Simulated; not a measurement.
# Dielectric response of AlP (110) films, part 5 of 5

Wanted: ε of zincblende AlP (110) by finite fields on slabs, and the band edges against the vacuum where run.

Plane-wave DFT, PBE, built-in PAW (the session's first sound run).

So far. Step 26 (The bulk crystal): The gap is 1.58 eV. Step 27 (Band edges against the vacuum, levels PBE): The program warns that the averaged potential varies by 0.08 eV in the slab's middle, which these edges carry as an error.

### Step 28. The bulk with HSE06, k-mesh 6×6×6

This step: plane-wave DFT, HSE06, built-in PAW.

System of this step: zincblende AlP. The structure is cubic, space group F-43m (No. 216). Conventional cell: a = 5.460 Å, b = 5.460 Å, c = 5.460 Å, α = 90.00°, β = 90.00°, γ = 90.00°. Nearest to Al lie 4 P at 2.36 Å. Nearest to P lie 4 Al at 2.36 Å. Farther neighbours are not listed.

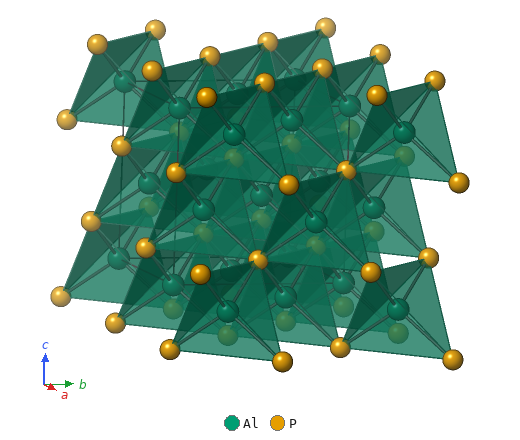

The cell of this step (aluminium teal, phosphorus orange). 2×1×1 conventional cells are drawn. Some periodic images of atoms are drawn too.

A hybrid functional removes part of the gap error, and is affordable in the small bulk cell.

File input.yaml:

```yaml
crystal:
  lattice:
    - [0.0, 2.73, 2.73]
    - [2.73, 0.0, 2.73]
    - [2.73, 2.73, 0.0]
  atoms:
    - { symbol: Al, position: [0.0, 0.0, 0.0] }
    - { symbol: P, position: [0.25, 0.25, 0.25] }
kpoints:
  mp_grid: { grid: [6, 6, 6] }
hamiltonian:
  xc: hse06
scf:
  occupations: { method: fixed }
  convergence: { dr2_threshold: 1.0e-08 }
output:
  eigenvalues: true
checkpoint:
  write: bulk-hse.run
  compress: false
  write_wavefunctions: false
```

Run with:

```console
$ dft run input.yaml --threads 4 --pin off --max-ram 12288MiB --backend cpu --events-out ev --progress --plain --runs-dir out
```

Numbers of over 12 decimals in the logs are rounded to 6 here.

The program printed:

```text
[...]
davidson cushion auto → on  (no smearing: the cushion is to keep the highest requested band from converging to the state above it; pin scf.eigensolver.cushion to override)
Crystal: 2 atoms, lattice volume = 40.693 Å³
Basis set: ecut = 420 eV, 821 PW (Γ)
Bands: 8, of which v1, the nominal top of the filled ones, is band 4 counted from 1 (3 counted from 0)
Symmetry: 24 space group operations
[...]
k-points: 16 of 216 (time reversal used)
[...]
SCF iter   1: F=—  HF=-1294.421389 eV  |F-HF|=—  |Δ(HF+E_count)|=         —  Δρ=1.19e-3  dr2=9.97e-4  ethr=1.77e-3  ⟨swp⟩=7.4  Hψ=741  notcnv=0
[...]
SCF iter   2: F=-1294.421411 eV  HF=-1294.421366 eV  |F-HF|=4.49e-5  |Δ(HF+E_count)|=   2.27e-5  Δρ=3.28e-4  dr2=3.56e-5  ethr=4.46e-7  ⟨swp⟩=2.9  Hψ=803  notcnv=0
SCF 1 stopped early in 2 iterations: F = -1294.421411 eV  dr2 = 3.56e-5
[...]
Exchange kernel: α = 0.2500, screened, ω = 0.2079 Å⁻¹, Wigner–Seitz truncation, v(0) = 1046.4395 eV·Å³, q-mesh 6×6×6, nearest image of the exchange supercell L = 23.16 Å, pair-density grid 15×15×15, without the augmentation charges, whose exchange is taken in its separable form by FFT convolution over the k-point mesh (sized by the pseudopotential files, 24×24×24 at the most), smooth part of the exact exchange by density-matrix convolution
Frozen-core exchange: fock
SCF iter   1: F=—  HF=-1295.438619 eV  |F-HF|=—  |Δ(HF+E_count)|=         —  Δρ=2.35e-3  dr2=2.05e-3  ethr=4.45e-6  ⟨swp⟩=6.3  Hψ=705  notcnv=0
[...]
SCF iter   5: F=-1295.439420 eV  HF=-1295.439421 eV  |F-HF|=6.36e-7  |Δ(HF+E_count)|=   2.74e-5  Δρ=6.09e-5  dr2=1.48e-6  ethr=1.20e-8  ⟨swp⟩=4.1  Hψ=513  notcnv=0
SCF 2 stopped early in 5 iterations: F = -1295.439420 eV  dr2 = 1.48e-6
[...]
hybrid outer 1: dexx = +2.283e-3 eV, tail = 3.97e-6 eV
[...]
Frozen-core exchange: fock
SCF iter   1: F=—  HF=-1295.439433 eV  |F-HF|=—  |Δ(HF+E_count)|=         —  Δρ=1.29e-5  dr2=6.89e-8  ethr=2.48e-7  ⟨swp⟩=2.1  Hψ=322  notcnv=0
[...]
SCF iter   2: F=-1295.439433 eV  HF=-1295.439433 eV  |F-HF|=1.46e-10  |Δ(HF+E_count)|=   1.90e-9  Δρ=3.51e-6  dr2=4.60e-9  ethr=2.69e-11  ⟨swp⟩=2.2  Hψ=811  notcnv=0
SCF 3 converged in 2 iterations: F = -1295.439433 eV  dr2 = 4.60e-9
hybrid outer 2: dexx = +2.249e-8 eV, tail = 9.69e-9 eV, Δε = 1.57e-3 eV (about 1.40e-4 eV left of the loop's levels)
hybrid SCF converged: 2 outer / 7 inner (+2 warm-up), last move |dexx| = 2.25e-8 eV, tail = 9.69e-9 eV
[...]
Free energy (F): -1295.439433 eV
Frozen-core exchange: fock
[...]
Internal energy: -1295.439433 eV  (E = F + TS)
E sigma→0 (E₀):  -1295.439433 eV
Fermi energy:    4.572760 eV
[...]
--- Band table (eV; the first three rows and the last of 16) ---
[...]
```

Elapsed: 3.4 s, on 4 threads of Arm Neoverse V2, shared host; peak memory 0.97 GiB; 11 s of CPU time.

This step gave:

| Item | Value |
| --- | --- |
| gap on the k-mesh | 2.266 eV |

The gap is 2.27 eV.

### Step 29. Band edges against the vacuum, levels HSE06

This step: plane-wave DFT, PBE, built-in PAW; band edges against the vacuum, bulk levels by HSE06.

System of this step: AlP (110), 12 units. The cell holds 24 atoms: 12 Al and 12 P. Its edges and angles: a = 3.861 Å, b = 5.460 Å, c = 39.234 Å, α = 90.0°, β = 90.0°, γ = 90.0°. It derives from AlP (zincblende AlP). Vacuum lies along c.

The same line-up with the hybrid's levels.

File align.yaml:

```yaml
surface:
  bulk: { run: bulk.run, levels_from: { run: bulk-hse.run } }
  slab: { run: end12.run, axis: 3 }
  face: plus
  period: 1.9304
```

Run with:

```console
$ dft align-bands align.yaml -- --threads 4 --pin off
```

The program printed:

```text
plus face
ionisation energy 6.048 eV
electron affinity 3.783 eV
  bulk: levels by hse06 on the potential of pbe; from 18.65 to 20.58 Å its average varies by 0.0789 eV and climbs by -0.0000; the bulk's density to 1.44 % (its layers are strained against the bulk's: take a thicker slab or side, or run the bulk at their strain)
  vacuum: slopes by 0.0000 eV/Å; line-up 8.4343 eV
  of the bulk's run: of the levels' run: its band edges are its mesh's, and a band can turn off it. A run with kpoints.band_path: { path: [VBM, CBM], npoints: 1 } finds the zone's; its band edges are of a coarser mesh than the slab's or the interface's, whose density can shift them: a run under levels_from is taken as it is
[...]
```

Wall time 0.06 s (4 threads).

Numbers from this step:

```
ionisation energy : 6.048 eV
electron affinity : 3.783 eV
```

Check by hand: ionisation energy less affinity, 6.05 − (3.78) = 2.27 eV, is the bulk gap at this level.

The program warns that the averaged potential varies by 0.08 eV in the slab's middle, which these edges carry as an error.

### Step 30. The same run with other settings: basis.ecutrho_ratio = 12 and basis.ecutwfc = "550 eV"

This step: plane-wave DFT, PBE, built-in PAW.

System of this step: AlP (110), 5 units. The cell holds 10 atoms: 5 Al and 5 P. Cell: a = 3.861 Å, b = 5.460 Å, c = 25.722 Å, α = 90.0°, β = 90.0°, γ = 90.0°. It derives from AlP (zincblende AlP). Vacuum lies along c.

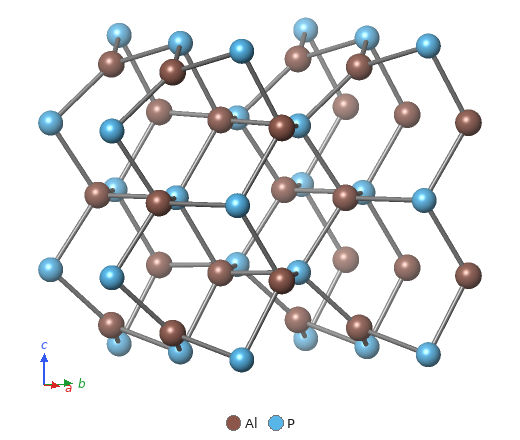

The cell of this step (aluminium brown, phosphorus blue). 2×2×1 cells are drawn. Some periodic images of atoms are drawn too.

A run with a changed input: it repeats the earlier run at 0.05 V/Å, 5 units with basis.ecutrho_ratio to 12 and basis.ecutwfc to 550 eV.

File input.yaml:

```yaml
crystal:
  lattice:
    - [3.86080303, 0.0, 0.0]
    - [0.0, 5.46, 0.0]
    - [0.0, 0.0, 25.7216060506]
  atoms:
    - { symbol: Al, position: [0.5, 0.5536717979, 0.3651336577] }
    - { symbol: P, position: [0.0, 0.7595396469, 0.340475284] }
    - { symbol: Al, position: [0.0, -0.0253419146, 0.4209135684] }
    - { symbol: P, position: [0.5, 0.2282227919, 0.4241783838] }
    - { symbol: Al, position: [0.5, 0.4804843167, 0.5000000053] }
    - { symbol: P, position: [0.0, 0.7373306034, 0.4999999839] }
    - { symbol: Al, position: [0.0, -0.0253418353, 0.5790864488] }
    - { symbol: P, position: [0.5, 0.228222872, 0.5758215917] }
    - { symbol: Al, position: [0.5, 0.5536719105, 0.6348663588] }
    - { symbol: P, position: [0.0, 0.7595398105, 0.6595247176] }
kpoints:
  mp_grid: { grid: [8, 6, 1] }
hamiltonian:
  xc: pbe
scf:
  occupations: { method: fixed }
  convergence: { dr2_threshold: 1.0e-10 }
efield:
  axis: 3
  dipole_correction: true
  ramp_position: 0.97
  ramp_width: 0.06
  amplitude: 0.05
output:
  write_potential: true
  write_density: true
  volumetric_format: npy
basis:
  ecutrho_ratio: 12
  ecutwfc: "550 eV"
```

Run with:

```console
$ dft run input.yaml --threads 4 --pin off --max-ram 12288MiB --backend cpu --events-out ev --progress --plain --runs-dir out
```

The program printed:

```text
[...]
Crystal: 10 atoms, lattice volume = 542.211 Å³
Basis set: ecut = 550 eV, 15893 PW (Γ)
Bands: 30, of which v1, the nominal top of the filled ones, is band 20 counted from 1 (19 counted from 0)
Symmetry: 2 space group operations
k-points: 20 of 48 (time reversal used)
[...]
SCF iter   1: F=—  HF=-6472.247982 eV  |F-HF|=—  |Δ(HF+E_count)|=         —  Δρ=2.98e-2  dr2=8.19e0  ethr=3.10e-3  p=0.059 e·Å  D=1.97e-2 V/Å  ΔV_dip=-0.51 eV  dr2_dipole=2.36e-4  V_vac-E_F(+/−)=8.11/7.43 eV  ⟨swp⟩=6.8  Hψ=3139  notcnv=0  defer=152
[...]
SCF iter  13: F=-6469.829270 eV  HF=-6469.829270 eV  |F-HF|=4.46e-11  |Δ(HF+E_count)|=  8.07e-10  Δρ=6.43e-8  dr2=3.46e-11  ethr=1.00e-12  p=0.055 e·Å  D=1.83e-2 V/Å  ΔV_dip=-0.47 eV  dr2_dipole=7.06e-14  V_vac-E_F(+/−)=5.99/5.28 eV  ⟨swp⟩=16.2  Hψ=4373  notcnv=0
SCF 1 converged in 13 iterations: F = -6469.829270 eV  dr2 = 3.46e-11
[...]
SCF converged after 13 iterations
[...]
Free energy (F): -6469.829270 eV
[...]
Internal energy: -6469.829270 eV  (E = F + TS)
E sigma→0 (E₀):  -6469.829270 eV
Fermi energy:    -1.615526 eV
Dipole field:    D = 0.018275 V/Å  (p = 0.054761 e·Å, saw-weighted, corrected)
Work function:   not extracted (applied field tilts the vacuum); planar V_es + V_field profile in the machine report
[...]
--- Band table (eV; the first three rows and the last of 20) ---
  k-point 0: bands = [... 16 lower, -2.0088, -1.8930, -1.8858, -1.6155, 0.1673, 0.8686, 0.8811, 1.5262, ... 6 higher]
  k-point 1: bands = [... 16 lower, -2.1292, -1.9740, -1.8518, -1.7992, 0.3058, 0.9854, 1.1244, 1.5885, ... 6 higher]
  k-point 2: bands = [... 16 lower, -2.2138, -2.1858, -2.1420, -1.8397, 0.6552, 1.1512, 1.3004, 1.5107, ... 6 higher]
  k-point 19: bands = [... 16 lower, -2.9333, -2.6909, -2.0377, -1.8871, 0.3821, 1.0720, 1.7763, 2.1187, ... 6 higher]
```

The job ended after 18 s (4 threads; peak memory 2.1 GiB; 70 s of CPU time).

This step gave:

| Quantity | Value |
| --- | --- |
| gap on the k-mesh | 0.9868 eV |
| dipole along the normal | 0.05476 e·Å |

```csv
quantity,this run,earlier run,difference
dipole along the normal (e·Å),0.05476,0.05476,-4.3e-7
gap on the k-mesh (eV),0.9868,0.9868,-1.3e-5
```

Nothing in the table moves by 0.01 in its unit (for the dipole 0.5 % and 5e-5 e·Å).

### Step 31. Varying the input

This step: plane-wave DFT, PBE, built-in PAW, but for the change named below.

Another changed input: it repeats the earlier run at 0.05 V/Å, 5 units with scf.mixing.preconditioner to resta and hamiltonian.dispersion to d4.

input.yaml: that of step 30 with these lines changed.

```diff
@@ -20,2 +20,3 @@
   xc: pbe
+  dispersion: d4
 scf:
@@ -23,2 +24,3 @@
   convergence: { dr2_threshold: 1.0e-10 }
+  mixing: { preconditioner: resta }
 efield:
@@ -33,4 +35 @@
   volumetric_format: npy
-basis:
-  ecutrho_ratio: 12
-  ecutwfc: "550 eV"
```

The program printed:

```text
[...]
Crystal: 10 atoms, lattice volume = 542.211 Å³
Basis set: ecut = 420 eV, 10639 PW (Γ)
Bands: 30, of which v1, the nominal top of the filled ones, is band 20 counted from 1 (19 counted from 0)
Symmetry: 2 space group operations
k-points: 20 of 48 (time reversal used)
[...]
SCF iter   1: F=—  HF=-6474.802005 eV  |F-HF|=—  |Δ(HF+E_count)|=         —  Δρ=2.98e-2  dr2=8.19e0  ethr=3.10e-3  p=0.059 e·Å  D=1.97e-2 V/Å  ΔV_dip=-0.51 eV  dr2_dipole=2.39e-4  V_vac-E_F(+/−)=8.10/7.43 eV  ⟨swp⟩=6.8  Hψ=3107  notcnv=0  defer=153
[...]
SCF iter  13: F=-6472.382914 eV  HF=-6472.382914 eV  |F-HF|=5.55e-11  |Δ(HF+E_count)|=  8.68e-10  Δρ=7.37e-8  dr2=4.46e-11  ethr=1.00e-12  p=0.055 e·Å  D=1.83e-2 V/Å  ΔV_dip=-0.47 eV  dr2_dipole=9.79e-14  V_vac-E_F(+/−)=5.99/5.28 eV  ⟨swp⟩=15.9  Hψ=4384  notcnv=0
SCF 1 converged in 13 iterations: F = -6472.382914 eV  dr2 = 4.46e-11
[...]
SCF converged after 13 iterations
[...]
Free energy (F): -6472.382914 eV
[...]
Internal energy: -6472.382914 eV  (E = F + TS)
E sigma→0 (E₀):  -6472.382914 eV
Fermi energy:    -1.615472 eV
Dipole field:    D = 0.018276 V/Å  (p = 0.054762 e·Å, saw-weighted, corrected)
Work function:   not extracted (applied field tilts the vacuum); planar V_es + V_field profile in the machine report
[...]
--- Band table (eV; the first three rows and the last of 20) ---
  k-point 0: bands = [... 16 lower, -2.0088, -1.8930, -1.8857, -1.6155, 0.1674, 0.8687, 0.8812, 1.5263, ... 6 higher]
  k-point 1: bands = [... 16 lower, -2.1291, -1.9740, -1.8517, -1.7991, 0.3059, 0.9854, 1.1244, 1.5886, ... 6 higher]
  k-point 2: bands = [... 16 lower, -2.2138, -2.1857, -2.1420, -1.8396, 0.6553, 1.1513, 1.3005, 1.5107, ... 6 higher]
  k-point 19: bands = [... 16 lower, -2.9332, -2.6908, -2.0377, -1.8870, 0.3822, 1.0721, 1.7763, 2.1187, ... 6 higher]
```

It took 11 s on 4 threads; peak memory 0.94 GiB; 43 s of CPU time.

```csv
quantity,this run,earlier run,difference
dipole along the normal (e·Å),0.05476,0.05476,0
gap on the k-mesh (eV),0.9868,0.9868,0
```

Nothing in the table moves by 0.01 in its unit (for the dipole 0.5 % and 5e-5 e·Å).

### Step 32. Summary of results

```yaml
electronic_eps_from_the_thickness_series: 8.17
static_eps_from_the_thickness_series: 10.3
local_electronic_eps_middle_of_12_units: 8.21
ionisation_energy_levels_by_pbe: 5.58 eV
electron_affinity_levels_by_pbe: 4.00 eV
ionisation_energy_levels_by_hse06: 6.05 eV
electron_affinity_levels_by_hse06: 3.78 eV
```

What this shows: The films give an electronic ε of 8.17 and a static ε of 10.3. The slope of the series and the field inside the thickest film give 8.17 and 8.21, in agreement. Ions raise ε from 8.17 to 10.3. The static value rests on two thicknesses alone. HSE06 levels deepen the valence edge by 0.47 eV on the same PBE surface dipole. The alignment warns that the averaged potential still varies by 0.08 eV in the slab's middle, which the band edges carry as an error. The in-plane lattice constants are held at typed bulk values. Semilocal functionals tend to overestimate the electronic ε a little.

[Logs are printed without paths, hosts, clocks, repeated set-up lines and the standing remarks that a program may print on its own settings, such as how far it seeks lower states.]

[Hosts, paths, dates, database ids (printed as entryN), source tags and the programs' standing remarks are cut or masked in the printed files.]

[Maps of the electrostatic potential energy from the program leave out the sawtooth potential of an applied field or a dipole correction, so their vacuum need not be flat; planar profiles and work functions include it.]
